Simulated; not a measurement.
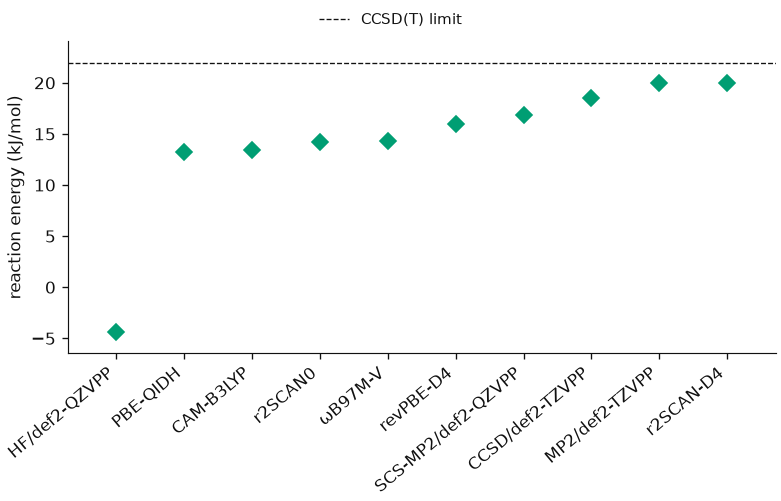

Electronic reaction energy of C₂H₇GaO (C[CH](O)[GaH2]) + H₂S (S) → C₂H₆OS (CC(O)S) + GaH₃ ([GaH3]) (SMILES in brackets) at several levels (functionals in def2-TZVPP unless a basis is named), isolated molecules at PBE0-D4 triple-zeta geometries, minima by their frequencies, no zero-point or thermal terms. The line is frozen-core CCSD(T) at the basis limit (MP2 extrapolated from triple and quadruple zeta, plus CCSD(T) less MP2 in a smaller set). PBE-QIDH holds a correlation term that converges slowly with the basis, so part of the distance to the limit is basis error. No dispersion term is added to PBE-QIDH, CAM-B3LYP and r2SCAN0. The distance of SCS-MP2/def2-QZVPP, CCSD/def2-TZVPP and MP2/def2-TZVPP to the limit includes basis error.

What range do the values span, the line included?

Answer. From −4.4 kJ/mol (HF/def2-QZVPP) to 22.0 kJ/mol (CCSD(T) limit).

Which level comes closest to the line (CCSD(T) limit), and which misses most?

Answer. Closest r2SCAN-D4 (20.0 kJ/mol) and MP2/def2-TZVPP (20.0 kJ/mol), against 22.0 kJ/mol; farthest HF/def2-QZVPP (−4.4 kJ/mol).

Known limits of this run: no scalar relativity up to krypton; outer-core shells are correlated without core-valence functions, which makes the correlated values less sure.
